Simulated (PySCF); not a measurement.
# C₄N₅Re (-2): ligand-field states

Wanted: ligand-field states for C₄N₅Re (-2).

Computed with PySCF 2.14.0 and routines of our own; the level stands in each step. Atoms count from 0.

## Step 1: The system as given

10 atoms, charge -2, states of the metal's open shell are computed; geometry from: model start, shaken.

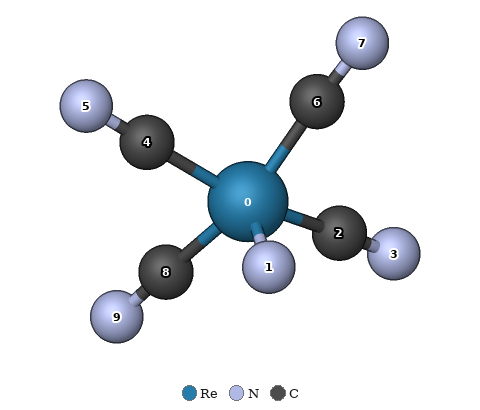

The starting geometry (rhenium blue, nitrogen light blue, carbon dark grey); sticks join atoms by distance alone.

## Step 2: Optimising the geometry at PBE0-D3(BJ)/def2-SVP

Job settings and geometry (Å):

```
{"job": {"xc": "PBE0", "basis": "def2-SVP", "d3": "d3bj", "grid": 1, "maxiter": 45, "solvent": "water", "kind": "geom"}, "charge": -2, "metal": "Re", "open_shell": "d2"}
Re     0.000020     0.004480    -0.004110
N     -0.013360    -0.006820     1.555130
C      1.891730     0.020100    -0.340790
N      3.028820     0.007350    -0.530350
C     -1.889250    -0.013960    -0.333840
N     -3.027700    -0.020160    -0.542570
C     -0.028520     1.871490    -0.361030
N     -0.003530     3.019120    -0.531640
C      0.002350    -1.893630    -0.371160
N     -0.008080    -3.038860    -0.534010
```

On the command line:

```console
OMP_NUM_THREADS=1 python lf_run.py task.json out
```

One launch serves the whole session: the jobs run in the order shown.

The log of the run:

```text
step   0  E = -503.92546871  max force = 0.158423
step   1  E = -503.98880425  max force = 0.042242
step   2  E = -503.99699253  max force = 0.016368
step   3  E = -503.99948823  max force = 0.012785
step   4  E = -504.00050724  max force = 0.008396
step   5  E = -503.99774311  max force = 0.016612
step   6  E = -504.00141432  max force = 0.006510
step   7  E = -504.00179163  max force = 0.002224
step   8  E = -504.00185189  max force = 0.000794
step   9  E = -504.00188004  max force = 0.000920
step  10  E = -504.00189943  max force = 0.000359
step  11  E = -504.00190014  max force = 0.000233
optimisation converged
```

Wall time 16 min (1 thread of Intel Xeon at 2.50GHz, shared host); peak memory 1.4 GiB.

Relaxation path: (the energy doesn't fall at every step)

```csv
step,energy from step 0 (eV),largest force component (eV/Å)
0,0.0000,8.1464
1,-1.7234,2.1722
2,-1.9463,0.8417
3,-2.0142,0.6574
4,-2.0419,0.4317
5,-1.9667,0.8542
6,-2.0666,0.3348
7,-2.0769,0.1144
8,-2.0785,0.0408
9,-2.0793,0.0473
10,-2.0798,0.0185
11,-2.0798,0.0120
```

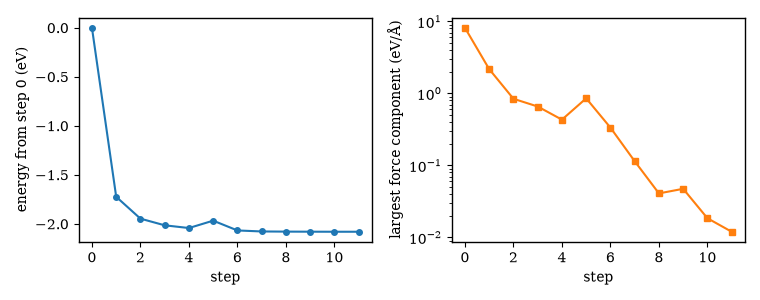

Energy and force, step by step.

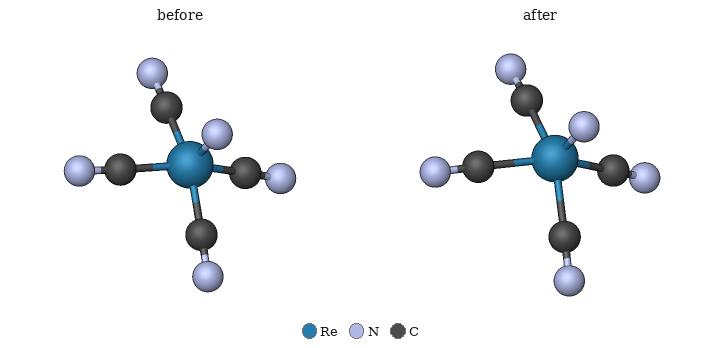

Before and after, at one scale.

Close pairs (by a distance rule), those that changed most:

```csv
bond,before (Å),after (Å),change (Å)
Re0–C6,1.901,2.100,+0.199
Re0–C4,1.918,2.100,+0.182
Re0–C2,1.922,2.100,+0.178
Re0–C8,1.933,2.100,+0.167
Re0–N1,1.559,1.645,+0.085
C2–N3,1.153,1.168,+0.015
C8–N9,1.157,1.168,+0.011
C4–N5,1.157,1.168,+0.011
```

The end geometry stands in the next job.

```csv
at the end point,value
point group (found at 0.08 Å tolerance),C4v
"rotational constants (GHz, main isotopes)","1.096, 1.095, 0.668"
```

## Step 3: Ligand-field states: state-averaged CASSCF in water

Job settings and geometry (Å):

```
{"job": {"kind": "lf", "basis": {"metal": "x2c-TZVPall", "ligand": "x2c-SVPall"}, "nevpt": true, "solvent": "water"}, "charge": -2, "metal": "Re", "open_shell": "d2"}
Re     0.000000     0.000000     0.000000
N      0.000000     0.000000     1.644509
C      2.034059    -0.000000    -0.521714
N      3.155789    -0.000000    -0.848094
C     -2.034059    -0.000000    -0.521714
N     -3.155789    -0.000000    -0.848094
C     -0.000000     2.034059    -0.521714
N     -0.000000     3.155789    -0.848094
C      0.000000    -2.034059    -0.521714
N      0.000000    -3.155789    -0.848094
```

Method: state-averaged CASSCF of the metal d shell, SC-NEVPT2 on the averaged canonical orbitals, state-interaction spin-orbit coupling.

The log of the run:

```text
basis functions 207, electrons 136, active (2e, 5o)
stage 1: DIIS on the effective Fock matrix, level shift 0.30
cycle   1  E = -17106.8498366641  dE = -1.711e+04  max|g| = 3.024e+00
cycle   2  E = -17108.1325131159  dE = -1.283e+00  max|g| = 1.912e+00
cycle   3  E = -17112.2772470088  dE = -4.145e+00  max|g| = 1.216e+00
cycle   4  E = -17111.9572612360  dE =  3.200e-01  max|g| = 5.204e-01
cycle   5  E = -17112.7465657501  dE = -7.893e-01  max|g| = 4.735e-01
cycle   6  E = -17113.2537557207  dE = -5.072e-01  max|g| = 1.907e-01
cycle   7  E = -17113.3172452620  dE = -6.349e-02  max|g| = 2.009e-01
cycle   8  E = -17113.3426123661  dE = -2.537e-02  max|g| = 2.125e-01
cycle   9  E = -17113.3610714223  dE = -1.846e-02  max|g| = 2.225e-01
cycle  10  E = -17113.3713087822  dE = -1.024e-02  max|g| = 2.324e-01
cycle  11  E = -17113.3703287125  dE =  9.801e-04  max|g| = 2.498e-01
...
cycle  31  E = -17114.0397111133  dE = -1.436e-03  max|g| = 1.233e-02
cycle  32  E = -17114.0401028018  dE = -3.917e-04  max|g| = 3.167e-03
cycle  33  E = -17114.0401717671  dE = -6.897e-05  max|g| = 1.901e-03
cycle  34  E = -17114.0401873912  dE = -1.562e-05  max|g| = 1.122e-03
cycle  35  E = -17114.0401909718  dE = -3.581e-06  max|g| = 4.741e-04
cycle  36  E = -17114.0401916536  dE = -6.818e-07  max|g| = 2.151e-04
cycle  37  E = -17114.0401917697  dE = -1.162e-07  max|g| = 1.219e-04
cycle  38  E = -17114.0401918100  dE = -4.021e-08  max|g| = 4.674e-05
cycle  39  E = -17114.0401918149  dE = -4.944e-09  max|g| = 2.788e-05
cycle  40  E = -17114.0401918164  dE = -1.499e-09  max|g| = 1.574e-05
cycle  41  E = -17114.0401918167  dE = -2.910e-10  max|g| = 5.364e-06
converged average energy = -17114.0401918167

 mult deg   label        CASSCF/cm-1   NEVPT2/cm-1
   1   1   1A1                 0.0           0.0
   3   1   3B2             16066.9       34500.6
   1   1   1B2             19760.0       37361.4
   3   2   3E              15334.9       42052.2
   1   2   1E              19981.5       45506.6
   3   1   3A2             43166.1       48728.8
   1   1   1A2             46817.5       51493.8
   3   2   3E              52292.1       74637.5
   1   1   1A1             60805.6       74660.0
   1   2   1E              56321.9       76566.1
   3   1   3A2             56588.6       77749.7
   1   1   1B2             62025.1       82478.9
   1   1   1B1             62650.1       82622.3
   1   1   1A1             69137.5       85867.5
   3   1   3B1             67159.6       89405.2
   1   1   1B1             70704.2       91495.2
   3   2   3E              65778.8       95915.7
   1   2   1E              70166.5       99009.5
   1   1   1A1            100232.0      107234.2

spin-orbit levels / cm-1
      0.00  x1  1A1 0.99
  34419.30  x1  3B2 0.96 3E 0.04
  34463.72  x2  3B2 0.97
  37119.82  x1  1B2 0.91 3E 0.09
  41530.71  x1  3E 0.96 3B2 0.04
  41675.95  x1  3E 0.91 1B2 0.09
  42084.57  x1  3E 0.93
  42084.58  x1  3E 0.93
  42815.34  x1  3E 0.93 3A2 0.06
  42981.40  x1  3E 0.97
  45597.27  x1  1E 0.89 3A2 0.09
  45597.29  x1  1E 0.89 3A2 0.09
  49453.14  x1  3A2 0.93 3E 0.06
  49503.01  x2  3A2 0.89 1E 0.07 3E 0.03
  52040.17  x1  1A2 0.97
  72818.66  x1  3E 0.73 1A1 0.21 3A2 0.04
  74143.79  x1  3E 1.00
  74507.83  x2  3E 0.90 1E 0.06 3A2 0.04
  75233.86  x1  1A1 0.72 3A2 0.16 3E 0.11
  75402.41  x1  3E 0.95 1B2 0.04
  75582.38  x1  3E 0.97
  76331.72  x2  1E 0.70 3A2 0.28
  78681.09  x1  3A2 0.77 3E 0.14 1A1 0.08
  78977.93  x2  3A2 0.68 1E 0.23 3E 0.08
  82992.20  x1  1B1 0.95
  83039.10  x1  1B2 0.95 3E 0.04
  86544.99  x1  1A1 0.94
  89835.78  x1  3B1 0.95 3E 0.03
  89856.78  x2  3B1 0.96
  91618.96  x1  1B1 0.90 3E 0.09
```

Run time: 2.5 min. Hardware: 1 thread of Intel Xeon at 2.50GHz, shared host; peak memory 1.1 GiB.

Warnings kept with the result: an active orbital is not mainly the metal shell.

An active orbital is only 28 % metal, under the run's own bar for a metal shell, so levels, ζ, ground spin and magnetism of this run may not be those of the metal's shell and are not read here.

## Step 4: Ligand-field states: state-averaged CASSCF (basis x2c-TZVPall) in water

The job, as its differences from that of step 3:

```diff
@@ -1,2 +1,2 @@
-{"job": {"kind": "lf", "basis": {"metal": "x2c-TZVPall", "ligand": "x2c-SVPall"}, "nevpt": true, "solvent": "water"}, "charge": -2, "metal": "Re", "open_shell": "d2"}
+{"job": {"kind": "lf", "basis": "x2c-TZVPall", "nevpt": true, "solvent": "water"}, "charge": -2, "metal": "Re", "open_shell": "d2"}
 Re     0.000000     0.000000     0.000000
```

Level: state-averaged CASSCF of the metal d shell, SC-NEVPT2 on the averaged canonical orbitals, state-interaction spin-orbit coupling.

The log of the run:

```text
basis functions 360, electrons 136, active (2e, 5o)
stage 1: DIIS on the effective Fock matrix, level shift 0.30
cycle   1  E = -17107.4710099561  dE = -1.711e+04  max|g| = 2.964e+00
cycle   2  E = -17109.4775038444  dE = -2.006e+00  max|g| = 1.857e+00
cycle   3  E = -17113.2180901980  dE = -3.741e+00  max|g| = 1.128e+00
cycle   4  E = -17112.3420137747  dE =  8.761e-01  max|g| = 5.902e-01
cycle   5  E = -17113.1116643203  dE = -7.697e-01  max|g| = 3.326e-01
cycle   6  E = -17113.7495263120  dE = -6.379e-01  max|g| = 1.865e-01
cycle   7  E = -17113.8151441504  dE = -6.562e-02  max|g| = 2.084e-01
cycle   8  E = -17113.8288688143  dE = -1.372e-02  max|g| = 2.448e-01
cycle   9  E = -17113.8223484521  dE =  6.520e-03  max|g| = 3.131e-01
cycle  10  E = -17113.8241118814  dE = -1.763e-03  max|g| = 3.515e-01
cycle  11  E = -17113.8546843335  dE = -3.057e-02  max|g| = 3.458e-01
...
cycle  32  E = -17114.5540382030  dE = -9.371e-04  max|g| = 1.243e-02
cycle  33  E = -17114.5541815519  dE = -1.433e-04  max|g| = 4.953e-03
cycle  34  E = -17114.5542114764  dE = -2.992e-05  max|g| = 3.528e-03
cycle  35  E = -17114.5542243192  dE = -1.284e-05  max|g| = 1.314e-03
cycle  36  E = -17114.5542270426  dE = -2.723e-06  max|g| = 5.957e-04
cycle  37  E = -17114.5542276577  dE = -6.151e-07  max|g| = 3.290e-04
cycle  38  E = -17114.5542278421  dE = -1.844e-07  max|g| = 1.314e-04
cycle  39  E = -17114.5542278913  dE = -4.925e-08  max|g| = 5.064e-05
cycle  40  E = -17114.5542279042  dE = -1.283e-08  max|g| = 2.970e-05
cycle  41  E = -17114.5542279072  dE = -3.045e-09  max|g| = 2.023e-05
cycle  42  E = -17114.5542279081  dE = -8.695e-10  max|g| = 3.228e-06
converged average energy = -17114.5542279081

 mult deg   label        CASSCF/cm-1   NEVPT2/cm-1
   1   1   1A1                 0.0           0.0
   3   1   3B2             16024.8       34156.6
   1   1   1B2             19677.3       36870.0
   3   2   3E              15326.4       41458.3
   1   2   1E              19926.9       44800.8
   3   1   3A2             42248.3       47251.5
   1   1   1A2             45880.2       49999.2
   1   1   1A1             60297.7       72705.3
   3   2   3E              52159.4       73147.2
   1   2   1E              56274.0       74878.7
   3   1   3A2             56227.4       76094.5
   1   1   1B2             61561.7       80438.6
   1   1   1B1             62214.1       80570.5
   1   1   1A1             68617.5       83643.6
   3   1   3B1             66133.5       87341.5
   1   1   1B1             69755.9       89393.8
   3   2   3E              64885.6       93684.4
   1   2   1E              69185.3       96660.6
   1   1   1A1             98259.9      104063.9

spin-orbit levels / cm-1
      0.00  x1  1A1 0.99
  34064.71  x1  3B2 0.96 3E 0.04
  34111.29  x2  3B2 0.97
  36615.27  x1  1B2 0.90 3E 0.09
  40959.16  x1  3E 0.96 3B2 0.04
  41106.90  x1  3E 0.90 1B2 0.09
  41486.03  x1  3E 0.92
  41486.05  x1  3E 0.92
  42165.04  x1  3E 0.91 3A2 0.08
  42361.17  x1  3E 0.96 1A2 0.03
  44819.13  x1  1E 0.85 3A2 0.12
  44819.16  x1  1E 0.85 3A2 0.12
  48032.44  x1  3A2 0.91 3E 0.08
  48124.91  x1  3A2 0.85 1E 0.10 3E 0.04
  48124.92  x1  3A2 0.85 1E 0.10 3E 0.04
  50573.55  x1  1A2 0.97 3E 0.03
  71206.32  x1  3E 0.67 1A1 0.27 3A2 0.04
  72671.38  x1  3E 1.00
  73004.00  x2  3E 0.89 1E 0.07 3A2 0.04
  73381.10  x1  1A1 0.66 3A2 0.17 3E 0.15
  73872.01  x1  3E 0.94 1B2 0.04
  74073.51  x1  3E 0.96 1B1 0.03
  74643.81  x2  1E 0.70 3A2 0.28
  77053.69  x1  3A2 0.76 3E 0.15 1A1 0.07
  77352.19  x2  3A2 0.67 1E 0.22 3E 0.09
  80959.75  x1  1B1 0.95 3E 0.03
  81038.84  x1  1B2 0.94 3E 0.04
  84354.63  x1  1A1 0.94
  87783.43  x1  3B1 0.95 3E 0.04
  87802.76  x2  3B1 0.95
```

It took 6.7 min on 1 thread of Intel Xeon at 2.50GHz, shared host; peak memory 1.7 GiB.

Warnings kept with the result: an active orbital is not mainly the metal shell.

An active orbital is only 25 % metal, under the run's own bar for a metal shell, so levels, ζ, ground spin and magnetism of this run may not be those of the metal's shell and are not read here.

## Step 5: Ligand-field states: state-averaged CASSCF (avg hs) in water

The job, as its differences from that of step 4:

```diff
@@ -1,2 +1,2 @@
-{"job": {"kind": "lf", "basis": "x2c-TZVPall", "nevpt": true, "solvent": "water"}, "charge": -2, "metal": "Re", "open_shell": "d2"}
+{"job": {"kind": "lf", "basis": {"metal": "x2c-TZVPall", "ligand": "x2c-SVPall"}, "nevpt": true, "solvent": "water", "avg": "hs"}, "charge": -2, "metal": "Re", "open_shell": "d2"}
 Re     0.000000     0.000000     0.000000
```

Level: state-averaged CASSCF of the metal d shell, SC-NEVPT2 on the averaged canonical orbitals, state-interaction spin-orbit coupling.

The log of the run:

```text
basis functions 207, electrons 136, active (2e, 5o)
stage 1: DIIS on the effective Fock matrix, level shift 0.30
cycle   1  E = -17106.8590511736  dE = -1.711e+04  max|g| = 3.024e+00
cycle   2  E = -17108.1627651557  dE = -1.304e+00  max|g| = 1.911e+00
cycle   3  E = -17112.3433979129  dE = -4.181e+00  max|g| = 1.213e+00
cycle   4  E = -17111.9768950275  dE =  3.665e-01  max|g| = 5.209e-01
cycle   5  E = -17112.8098367858  dE = -8.329e-01  max|g| = 4.858e-01
cycle   6  E = -17113.2770330023  dE = -4.672e-01  max|g| = 2.019e-01
cycle   7  E = -17113.3280201244  dE = -5.099e-02  max|g| = 2.118e-01
cycle   8  E = -17113.3502088336  dE = -2.219e-02  max|g| = 2.361e-01
cycle   9  E = -17113.3687442789  dE = -1.854e-02  max|g| = 2.937e-01
cycle  10  E = -17113.3850507168  dE = -1.631e-02  max|g| = 3.027e-01
cycle  11  E = -17113.4033979427  dE = -1.835e-02  max|g| = 2.829e-01
...
cycle  39  E = -17114.0508216009  dE = -1.567e-03  max|g| = 1.492e-02
cycle  40  E = -17114.0511120043  dE = -2.904e-04  max|g| = 1.152e-02
cycle  41  E = -17114.0514258430  dE = -3.138e-04  max|g| = 3.875e-03
cycle  42  E = -17114.0514655574  dE = -3.971e-05  max|g| = 1.433e-03
cycle  43  E = -17114.0514779422  dE = -1.238e-05  max|g| = 1.379e-03
cycle  44  E = -17114.0514805792  dE = -2.637e-06  max|g| = 4.295e-04
cycle  45  E = -17114.0514810144  dE = -4.353e-07  max|g| = 1.460e-04
cycle  46  E = -17114.0514810936  dE = -7.917e-08  max|g| = 6.622e-05
cycle  47  E = -17114.0514811077  dE = -1.411e-08  max|g| = 3.651e-05
cycle  48  E = -17114.0514811130  dE = -5.293e-09  max|g| = 1.672e-05
cycle  49  E = -17114.0514811136  dE = -6.003e-10  max|g| = 8.191e-06
converged average energy = -17114.0514811136

 mult deg   label        CASSCF/cm-1   NEVPT2/cm-1
   1   1   1A1                 0.0           0.0
   3   1   3B2             15483.0       34847.5
   1   1   1B2             19176.9       37716.3
   3   2   3E              14634.0       42733.4
   1   2   1E              19343.2       46198.7
   3   1   3A2             42917.0       48822.5
   1   1   1A2             46659.6       51621.1
   1   1   1A1             60646.7       74891.9
   3   2   3E              51688.6       74980.5
   1   2   1E              55709.6       76914.8
   3   1   3A2             56273.9       77779.6
   1   1   1B2             61791.8       82585.7
   1   1   1B1             62378.6       82737.5
   1   1   1A1             68956.7       86043.9
   3   1   3B1             66686.2       89733.4
   1   1   1B1             70189.0       91832.3
   3   2   3E              65097.5       96555.8
   1   2   1E              69507.3       99656.1
   1   1   1A1            100012.4      107438.0

spin-orbit levels / cm-1
      0.00  x1  1A1 0.99
  34785.61  x1  3B2 0.96 3E 0.03
  34825.77  x2  3B2 0.97
  37511.24  x1  1B2 0.92 3E 0.08
  42196.03  x1  3E 0.96 3B2 0.03
  42323.72  x1  3E 0.92 1B2 0.08
  42745.77  x1  3E 0.93
  42745.78  x1  3E 0.93
  43454.12  x1  3E 0.92 3A2 0.07
  43649.84  x1  3E 0.97 1A2 0.03
  46228.91  x1  1E 0.86 3A2 0.11
  46228.93  x1  1E 0.86 3A2 0.11
  49599.78  x1  3A2 0.92 3E 0.08
  49678.00  x2  3A2 0.86 1E 0.10 3E 0.04
  52193.62  x1  1A2 0.97 3E 0.03
  73148.25  x1  3E 0.72 1A1 0.21 3A2 0.05
  74495.35  x1  3E 1.00
  74849.46  x2  3E 0.89 1E 0.06 3A2 0.04
  75448.56  x1  1A1 0.70 3A2 0.18 3E 0.11
  75749.14  x1  3E 0.95 1B2 0.04
  75929.87  x1  3E 0.97
  76603.96  x2  1E 0.66 3A2 0.32
  78773.93  x1  3A2 0.74 3E 0.16 1A1 0.09
  79114.61  x2  3A2 0.63 1E 0.27 3E 0.09
  83128.66  x1  1B1 0.95
  83163.81  x1  1B2 0.95 3E 0.04
  86734.96  x1  1A1 0.94
  90191.90  x1  3B1 0.95 3E 0.03
  90209.88  x2  3B1 0.96
  92003.25  x1  1B1 0.91 3E 0.08
```

Run time: 2.3 min. Hardware: 1 thread of Intel Xeon at 2.50GHz, shared host; peak memory 1.1 GiB.

Warnings kept with the result: an active orbital is not mainly the metal shell.

An active orbital is only 29 % metal, under the run's own bar for a metal shell, so levels, ζ, ground spin and magnetism of this run may not be those of the metal's shell and are not read here.

## Step 6: Results

| quantity | value |
| --- | --- |
| point group | C4v |
| rotational constants (main isotopes) | 1.10, 1.10, 0.67 GHz |

In words: Relaxing lowered the energy by 2.080 eV in 11 steps; the close pair that moved most is Re0–C6, from 1.901 to 2.100 Å. No frequency check was run at this level, so the end point may be a saddle. Steps 3, 4, 5 are set aside: its active space failed the test for the metal's shell.
